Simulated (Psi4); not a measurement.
## Single-point calculation of PH2O2 (charge −1)

- system: PH2O2, charge −1, SMILES O=[PH2][O-]
- method: SOS-MP2/pcseg-0, RHF (Psi4 1.11)

The geometry comes from this level: GFN2-xTB.

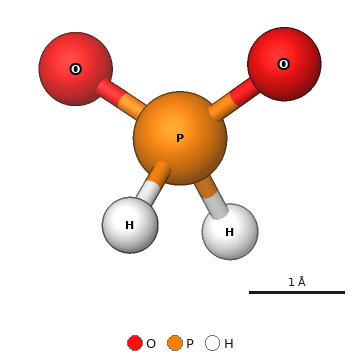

*The input geometry (ball-and-stick view, seen at a tilt).*

Bond lengths as drawn: H–P 1.41 Å and O–P 1.48 Å.

## Input (h2o2p_ase.py)
```python
import numpy as np
from ase.calculators.psi4 import Psi4
from ase import Atoms

mol = Atoms(['O', 'P', 'O', 'H', 'H'], positions=[
    [-0.569750, 0.418060, 1.344900],
    [0.023990, -0.029410, 0.067110],
    [1.087130, -1.056140, 0.105400],
    [-0.993470, -0.417790, -0.831230],
    [0.452100, 1.085290, -0.686190],
])
calc = Psi4(atoms=mol, method='sos-mp2', basis='pcseg-0', memory='1600MB', num_threads=1, charge=-1, multiplicity=1, label='calc', reference='rhf')
calc.psi4.set_options({'scf_type': 'df', 'mp2_type': 'df', 'level_shift': 5.0, 'maxiter': 50})
mol.calc = calc

print(f'energy: {mol.get_potential_energy():.6f} eV')
```

Machine: 1 thread of AMD EPYC (Zen 3), 192 GiB of memory available, shared host.

Launch command:
```bash
python h2o2p_ase.py
```

## Output
```
=> Loading Basis Set <=

    Name: PCSEG-0
    Role: ORBITAL
    Keyword: BASIS

         ---------------------------------------------------------
                                   SCF
                              RHF Reference
                        1 Threads,   1525 MiB Core
         ---------------------------------------------------------

  ==> Geometry <==

    Molecular point group: c1
    Full point group: C1

    Geometry (in Angstrom), charge = -1, multiplicity = 1:

       Center              X                  Y                   Z               Mass
    ------------   -----------------  -----------------  -----------------  -----------------
         O           -0.700144000741     0.578792105247     0.979448211025    15.994914619570
         P           -0.106404000741     0.131322105247    -0.298341788975    30.973761998420
         O            0.956735999259    -0.895407894753    -0.260051788975    15.994914619570
         H           -1.123864000741    -0.257057894753    -1.196681788975     1.007825032230
         H            0.321705999259     1.246022105247    -1.051641788975     1.007825032230

  Running in c1 symmetry.

  Rotational constants: A =      1.14870  B =      0.31320  C =      0.26301 [cm^-1]
  Rotational constants: A =  34437.23028  B =   9389.35430  C =   7884.73274 [MHz]
  Nuclear repulsion =  117.879277996345621

  Charge       = -1
  Multiplicity = 1
  Electrons    = 34
  Nalpha       = 17
  Nbeta        = 17

  ==> Algorithm <==

  SCF Algorithm Type is DF.
  DIIS enabled.
  MOM disabled.
  Fractional occupation disabled.
  Guess Type is SAD.
  Energy threshold   = 1.00e-08
  Density threshold  = 1.00e-08
  Integral threshold = 1.00e-12

  ==> Primary Basis <==

  Basis Set: PCSEG-0
    Blend: PCSEG-0
    Number of shells: 21
    Number of basis functions: 35
    Number of Cartesian functions: 35
    Spherical Harmonics?: true
    Max angular momentum: 1

   => Loading Basis Set <=

    Name: (PCSEG-0 AUX)
    Role: JKFIT
    Keyword: DF_BASIS_SCF

  ==> Integral Setup <==

  DFHelper Memory: AOs need 0.004 GiB; user supplied 1.118 GiB.
  SCF_SUBTYPE=INCORE selected. In-core MEM_DF algorithm will be used.
  Using in-core AOs.

  ==> MemDFJK: Density-Fitted J/K Matrices <==

    J tasked:                   Yes
    K tasked:                   Yes
    wK tasked:                   No
    Memory [MiB]:              1144
    Algorithm:                 Core
    Schwarz Cutoff:           1E-12
    Mask sparsity (%):       1.4694
    Fitting Condition:        1E-10

   => Auxiliary Basis Set <=

  Basis Set: (PCSEG-0 AUX)
    Blend: DEF2-UNIVERSAL-JKFIT
    Number of shells: 100
    Number of basis functions: 318
    Number of Cartesian functions: 381
    Spherical Harmonics?: true
    Max angular momentum: 4

  Minimum eigenvalue in the overlap matrix is 2.2931182498E-02.
  Reciprocal condition number of the overlap matrix is 6.0202187775E-03.
    Using symmetric orthogonalization.

  ==> Pre-Iterations <==

  SCF Guess: Superposition of Atomic Densities via on-the-fly atomic UHF (no occupation information).

   -------------------------
    Irrep   Nso     Nmo
   -------------------------
     A         35      35
   -------------------------
    Total      35      35
   -------------------------

  ==> Iterations <==

                           Total Energy        Delta E     RMS |[F,P]|

   @DF-RHF iter SAD:  -490.32374112364914   -4.90324e+02   0.00000e+00
   @DF-RHF iter   1:  -490.42960139059585   -1.05860e-01   2.02451e-02 ADIIS/DIIS/SHIFT
   @DF-RHF iter   2:  -490.54329363562874   -1.13692e-01   1.17497e-02 ADIIS/DIIS/SHIFT
   @DF-RHF iter   3:  -490.57760568934225   -3.43121e-02   8.56628e-03 ADIIS/DIIS
   @DF-RHF iter   4:  -490.63481887732053   -5.72132e-02   1.89405e-03 ADIIS/DIIS
   @DF-RHF iter   5:  -490.63654647275814   -1.72760e-03   2.11721e-04 ADIIS/DIIS
   @DF-RHF iter   6:  -490.63660622856014   -5.97558e-05   3.48687e-05 DIIS
   @DF-RHF iter   7:  -490.63660766883811   -1.44028e-06   1.02981e-05 DIIS
   @DF-RHF iter   8:  -490.63660786436242   -1.95524e-07   2.52396e-06 DIIS
   @DF-RHF iter   9:  -490.63660787755202   -1.31896e-08   6.01848e-07 DIIS
   @DF-RHF iter  10:  -490.63660787793611   -3.84091e-10   3.16032e-07 DIIS
   @DF-RHF iter  11:  -490.63660787801604   -7.99218e-11   5.14248e-08 DIIS
   @DF-RHF iter  12:  -490.63660787802127   -5.22959e-12   8.17830e-09 DIIS
  Energy and wave function converged.

  ==> Post-Iterations <==

    Orbital Energies [Eh]
    ---------------------

    Doubly Occupied:

       1A    -79.786875     2A    -20.248167     3A    -20.248099
       4A     -7.291924     5A     -5.304177     6A     -5.301264
       7A     -5.299935     8A     -1.115588     9A     -1.036931
      10A     -0.593999    11A     -0.419908    12A     -0.365540
      13A     -0.310243    14A     -0.214371    15A     -0.208500
      16A     -0.195094    17A     -0.183687

    Virtual:

      18A      0.392920    19A      0.454313    20A      0.481093
      21A      0.519257    22A      0.801418    23A      0.959954
      24A      1.023903    25A      1.222013    26A      1.236085
      27A      1.248298    28A      1.663001    29A      1.798741
      30A      2.042374    31A      2.135276    32A      2.174880
      33A      2.236991    34A      2.318195    35A      2.366070

    Final Occupation by Irrep:
              A
    DOCC [    17 ]
    NA   [    17 ]
    NB   [    17 ]

  @DF-RHF Final Energy:  -490.63660787802127

   => Energetics <=

    Nuclear Repulsion Energy =            117.8792779963456212
    One-Electron Energy =                -920.7831667059782603
    Two-Electron Energy =                 312.2672808316113446
    Total Energy =                       -490.6366078780212661

Computation Completed

Properties will be evaluated at   0.000000,   0.000000,   0.000000 [a0]

Properties computed using the SCF density matrix

 Multipole Moments:

 ------------------------------------------------------------------------------------
     Multipole            Electronic (a.u.)      Nuclear  (a.u.)        Total (a.u.)
 ------------------------------------------------------------------------------------

 L = 1.  Multiply by 2.5417464519 to convert [e a0] to [Debye]
 Dipole X            :          0.2914661           -0.6528664           -0.3614003
 Dipole Y            :         -0.3583494            0.8047767            0.4464272
 Dipole Z            :          0.8161937           -1.8297822           -1.0135885
 Magnitude           :                                                    1.1650189

 ------------------------------------------------------------------------------------

	total time  =          0 seconds =       0.00 minutes
 MINTS: Wrapper to libmints.

   Calculation information:
      Number of threads:                 1
      Number of atoms:                   5
      Number of AO shells:              21
      Number of SO shells:              21
      Number of primitives:             39
      Number of atomic orbitals:        35
      Number of basis functions:        35

      Number of irreps:                  1
      Integral cutoff                 1.00e-12
      Number of functions per irrep: [  35 ]

 OEINTS: Overlap, kinetic, potential, dipole, and quadrupole integrals
         stored in file 35.

      Computing two-electron integrals...done
      Computed 187459 non-zero two-electron integrals.
        Stored in file 33.

  Module OCC Options:
  ----------------------------------------------------------------------------
  ACTIVE                        => (empty)
  BASIS_RELATIVISTIC            => (empty)
  BENCH                         => (empty)
  CACHELEVEL                    => (empty)
  CCL_ENERGY                    => (empty)
  CC_MAXITER                    => (empty)
  CC_TYPE                       => (empty)
  CEPA_OS_SCALE                 => (empty)
  CEPA_SOS_SCALE                => (empty)
  CEPA_SS_SCALE                 => (empty)
  CEPA_TYPE                     => (empty)
  CI_TYPE                       => (empty)
  CUBEPROP_BASIS_FUNCTIONS      => (empty)
  CUBEPROP_FILEPATH             => (empty)
  CUBEPROP_ISOCONTOUR_THRESHOLD => (empty)
  CUBEPROP_ORBITALS             => (empty)
  CUBEPROP_TASKS                => (empty)
  CUBIC_BASIS_TOLERANCE         => (empty)
  CUBIC_BLOCK_MAX_POINTS        => (empty)
  CUBIC_GRID_OVERAGE            => (empty)
  CUBIC_GRID_SPACING            => (empty)
  CUTOFF                        => (empty)
  DDX                           => (empty)
  DEBUG                         => (empty)
  DERTYPE                       => (empty)
  DF_BASIS_CC                   => (empty)
  DIE_IF_NOT_CONVERGED          => (empty)
  DIIS_MAX_VECS                 => (empty)
  DIIS_MIN_VECS                 => (empty)
  DKH_ORDER                     => (empty)
  DOCC                          => (empty)
  DO_DIIS                       => (empty)
  DO_LEVEL_SHIFT                => (empty)
  DO_SCS                        => (empty)
  DO_SOS                        => (empty)
  E3_SCALE                      => (empty)
  EA_POLES                      => (empty)
  EKT_EA                        => (empty)
  EKT_IP                        => (empty)
  EP_EA_POLES                   => (empty)
  EP_IP_POLES                   => (empty)
  EP_MAXITER                    => (empty)
  EXTERNAL_POTENTIAL_SYMMETRY   => (empty)
  E_CONVERGENCE                 => 1e-06           !
  FREEZE_CORE                   => (empty)
  FREEZE_CORE_POLICY            => (empty)
  FROZEN_DOCC                   => (empty)
  FROZEN_UOCC                   => (empty)
  INTEGRAL_PACKAGE              => (empty)
  IP_POLES                      => (empty)
  LEVEL_SHIFT                   => 5               !
  LITERAL_CFOUR                 => (empty)
  LS_THC_BASIS_TOLERANCE        => (empty)
  LS_THC_DF                     => (empty)
  LS_THC_PRUNING_SCHEME         => (empty)
  LS_THC_RADIAL_POINTS          => (empty)
  LS_THC_SPHERICAL_POINTS       => (empty)
  LS_THC_S_EPSILON              => (empty)
  LS_THC_WEIGHTS_TOLERANCE      => (empty)
  MAT_NUM_COLUMN_PRINT          => (empty)
  MAX_MOGRAD_CONVERGENCE        => (empty)
  MAX_RADIAL_MOMENT             => (empty)
  MBIS_D_CONVERGENCE            => (empty)
  MBIS_MAXITER                  => (empty)
  MBIS_PRUNING_SCHEME           => (empty)
  MBIS_RADIAL_POINTS            => (empty)
  MBIS_SPHERICAL_POINTS         => (empty)
  MOGRAD_DAMPING                => (empty)
  MOLDEN_WITH_VIRTUAL           => (empty)
  MO_MAXITER                    => (empty)
  MO_READ                       => (empty)
  MO_STEP_MAX                   => (empty)
  MO_WRITE                      => (empty)
  MP2_OS_SCALE                  => (empty)
  MP2_SOS_SCALE                 => (empty)
  MP2_SOS_SCALE2                => (empty)
  MP2_SS_SCALE                  => (empty)
  MP2_TYPE                      => DF              !
  MP_TYPE                       => (empty)
  NAT_ORBS                      => (empty)
  NUM_FROZEN_DOCC               => (empty)
  NUM_FROZEN_UOCC               => (empty)
  NUM_GPUS                      => (empty)
  OCC_ORBS_PRINT                => (empty)
  OEPROP                        => (empty)
  OPT_METHOD                    => (empty)
  ORBITAL_OPTIMIZER_PACKAGE     => (empty)
  ORB_OPT                       => FALSE           !
  ORB_RESP_SOLVER               => (empty)
  ORTH_TYPE                     => (empty)
  OS_SCALE                      => (empty)
  PARENT_SYMMETRY               => (empty)
  PCG_BETA_TYPE                 => (empty)
  PCG_CONVERGENCE               => (empty)
  PCG_MAXITER                   => (empty)
  PCM                           => (empty)
  PE                            => (empty)
  PRINT                         => (empty)
  PRINT_NOONS                   => (empty)
  PROPERTIES                    => (empty)
  PROPERTIES_ORIGIN             => (empty)
  PUREAM                        => (empty)
  QC_MODULE                     => (empty)
  RAS1                          => (empty)
  RAS2                          => (empty)
  RAS3                          => (empty)
  RAS4                          => (empty)
  RELATIVISTIC                  => (empty)
  RELAXED                       => (empty)
  REMP_A                        => (empty)
  RESTRICTED_DOCC               => (empty)
  RESTRICTED_UOCC               => (empty)
  RMS_MOGRAD_CONVERGENCE        => (empty)
  R_CONVERGENCE                 => (empty)
  SCF_TYPE                      => DF              !
  SCREENING                     => (empty)
  SCS_TYPE                      => (empty)
  SOCC                          => (empty)
  SOS_TYPE                      => (empty)
  SPIN_SCALE_TYPE               => SOS             !
  SS_SCALE                      => (empty)
  SYMMETRIZE                    => (empty)
  TPDM_ABCD_TYPE                => (empty)
  WFN                           => (empty)
  WFN_TYPE                      => OMP2            !
  WRITER_FILE_LABEL             => (empty)
  ZORA_BASIS_TOLERANCE          => (empty)
  ZORA_NR_DEBUG                 => (empty)
  ZORA_PRUNING_SCHEME           => (empty)
  ZORA_RADIAL_POINTS            => (empty)
  ZORA_SPHERICAL_POINTS         => (empty)

 ==============================================================================
 ==============================================================================
 ==============================================================================

                             MP2

 ==============================================================================
 ==============================================================================
 ==============================================================================

	'Level shifting' was removed from OCC in 1.4. Contact a developer for more information.

	MO spaces per irreps...

	IRREP   FC    OCC   VIR  FV
	==============================
	   A     0    17    18    0
	==============================

	Memory is   1600 MB
	Cost of iabc is      0 MB
	Cost of abcd is      0 MB
	Switching to the incore algorithm for iabc..
	Switching to the incore algorithm for abcd..

	Computing MP2 energy using SCF MOs (Canonical MP2)...
	==============================================================================
	Nuclear Repulsion Energy (a.u.)    :   117.87927799634562
	SCF Energy (a.u.)                  :  -490.63660787802127
	REF Energy (a.u.)                  :  -490.63660787802127
	Alpha-Alpha Contribution (a.u.)    :    -0.04371652275236
	Alpha-Beta Contribution (a.u.)     :    -0.24597559155542
	Beta-Beta Contribution (a.u.)      :    -0.04371652275236
	Scaled_SS Correlation Energy (a.u.):    -0.02914434850157
	Scaled_OS Correlation Energy (a.u.):    -0.29517070986650
	SCS-MP2 Total Energy (a.u.)        :  -490.96092293638930
	SOS-MP2 Total Energy (a.u.)        :  -490.93177858788778
	SCSN-MP2 Total Energy (a.u.)       :  -490.79049003810957
	SCS-MP2-VDW Total Energy (a.u.)    :  -490.99517315796453
	SOS-PI-MP2 Total Energy (a.u.)     :  -490.98097370619888
	MP2 Correlation Energy (a.u.)      :    -0.33340863706014
	MP2 Total Energy (a.u.)            :  -490.97001651508140
	==============================================================================

	total time  =          0 seconds =       0.00 minutes
```

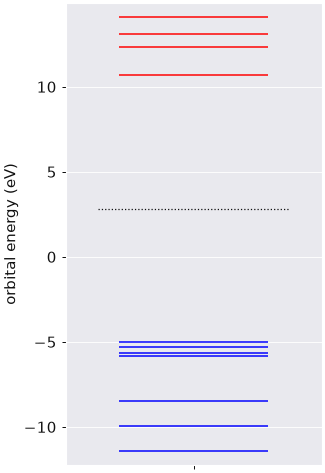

*Orbital energies near the frontier (SCF reference); the dotted line parts filled from empty levels, and levels within 0.02 eV of each other stand side by side.*

Highest filled −5.00 eV, lowest empty 10.69 eV, 15.69 eV apart.

## Summary

```csv
quantity,value
outcome,converged
total energy,−490.931779 hartree
SCF energy,−490.636608 hartree
MP2 energy,−490.970017 hartree
correlation energy,−0.295171 hartree
basis functions,35
HOMO of the SCF reference,−5.00 eV
LUMO of the SCF reference,10.69 eV
wall time,2.8 s
peak memory,0.19 GiB
```

Settings chosen away from the usual ones: level_shift set to 5.0.
